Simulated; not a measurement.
## Electronic structure of BGeH$_{5}$O (SMILES B[O][GeH3]) in real space

Input

```
crystal:
  periodic: [false, false, false]
  atoms:
    - {symbol: B, position_ang: [-0.691845, 0.952389, -1.037789]}
    - {symbol: O, position_ang: [0.381893, 0.712563, -0.271604]}
    - {symbol: Ge, position_ang: [0.625500, -0.707864, 0.802713]}
    - {symbol: H, position_ang: [-1.623152, 0.183840, -1.057126]}
    - {symbol: H, position_ang: [-0.695257, 1.953572, -1.701358]}
    - {symbol: H, position_ang: [0.819265, -0.140332, 2.213202]}
    - {symbol: H, position_ang: [1.892096, -1.406666, 0.296165]}
    - {symbol: H, position_ang: [-0.616301, -1.604603, 0.699995]}
basis:
  gaussian: {orbitals: def2-TZVPP}
hamiltonian: {xc: pbe0, dispersion: d4}
output: {orbitals: {seedname: orbitals}}
```

Command:

```sh
dft run in.yaml --threads 2 --pin off --events-out ev --progress --plain --max-ram 4352MiB
```

Geometry: PBE0-D4/def2-TZVP.

The calculation used RKS PBE0-D4/def2-TZVPP.

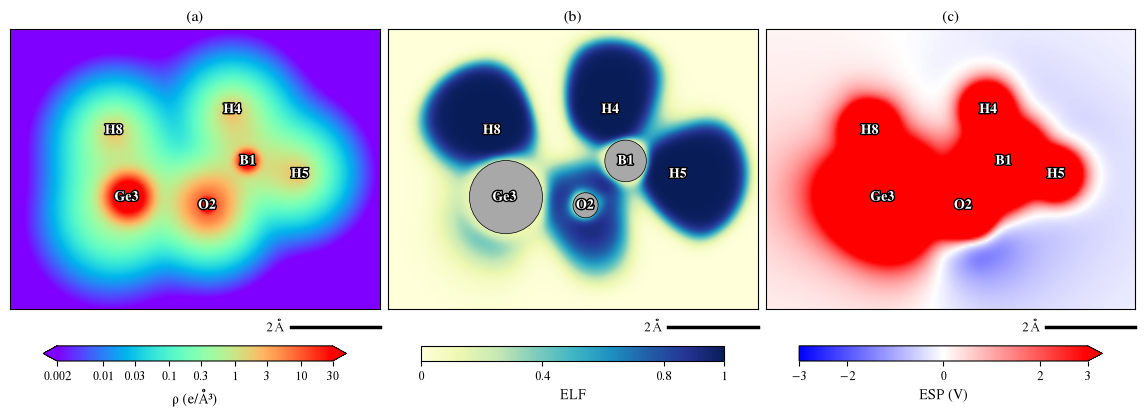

Figure 1. (a) electron density; (b) electron localisation function; (c) molecular electrostatic potential on the plane of atoms B1, O2 and Ge3. Grey discs cover the atomic cores in the ELF map.

Interpret the plot.

Answer. The plane passes through B, O, Ge and H nuclei. B–O (1.34 Å): the density is about 2.2 e/Å³ at the midpoint; the ELF peaks at about 0.90 between the atoms, as expected for a polar covalent bond. Ge–O (1.80 Å): ρ is about 0.95 e/Å³ halfway; the ELF peaks at about 0.85 in the valence shell of O, 0.6 Å from its nucleus, and is about 0.35 at the midpoint. B–H (1.20 Å): ρ is about 1.3 e/Å³ halfway; the ELF climbs to about 1 towards the hydrogen, as it does in any bond to H (a covalent bond by its length). Ge–H (1.54 Å): ρ is about 1.1 e/Å³ halfway; the ELF climbs to about 1 towards the hydrogen. The ELF also peaks beside O2, away from the bonds: lone-pair regions. In this plane, outside the dense part of the molecule, the potential is most negative (−1.5 V) near O2.

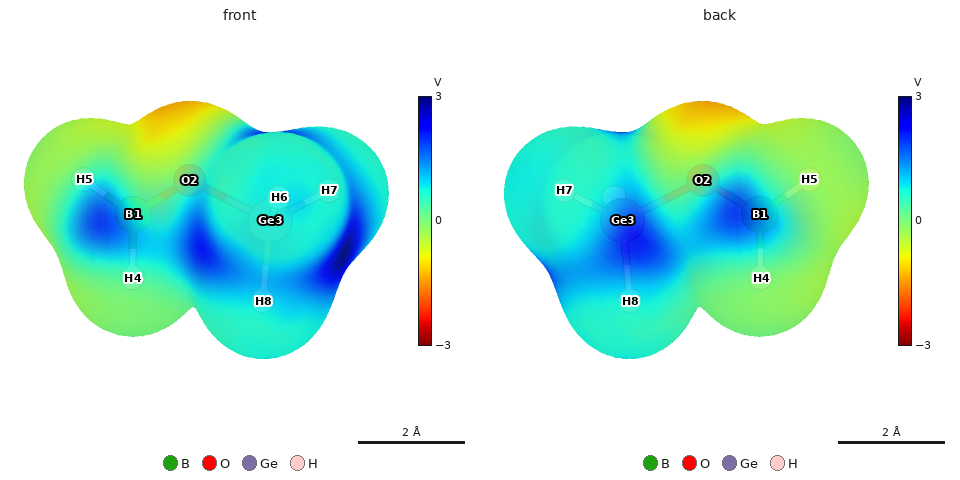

Figure 2. The electrostatic potential painted on the density surface at 0.004 e/bohr³, seen from the front and from behind; the colour scale runs from red (negative) to blue (positive).

Which sites attract a positive test charge, and which a negative one?

Answer. A positive charge is drawn to the negative regions and a negative charge to the positive ones. The most negative region (about −1.3 V) lies over O2, the most positive (about +2.7 V) over Ge3. O2 is a likely acceptor of a hydrogen bond.

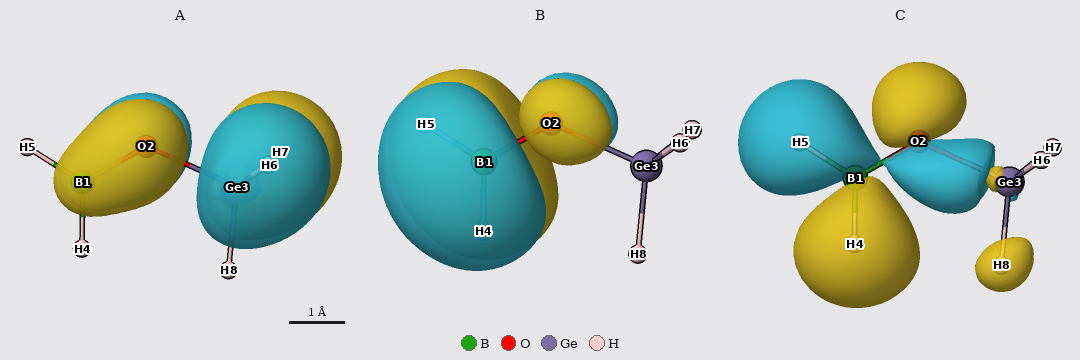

Figure 3. Three frontier orbitals at ±0.08 Å⁻³ᐟ² (yellow and cyan are the two phases), in no order.

Order the three orbitals by energy and name them.

Answer. A is the HOMO−1 (−9.47 eV). It lies mainly on O2 (about 30 %), Ge3 (about 25 %), H7 (about 20 %), H6 (about 20 %) and B1 (about 5 %). C is the HOMO (−8.15 eV). It lies mainly on O2 (about 30 %), B1 (about 25 %), H4 (about 20 %) and H5 (about 20 %). B is the LUMO (−0.32 eV). By Hirshfeld shares it lies mainly on B1 (about 65 %), O2 (about 15 %), H5 (about 10 %) and H4 (about 10 %).

What is the HOMO–LUMO gap?

Answer. 7.83 eV between the orbital energies.

Cost: the PBE0-D4/def2-TZVPP single point behind this (8 atoms in its input) needed 3.1 s on 2 threads of Arm Neoverse V1. The host was shared with other jobs. The program was a development build.
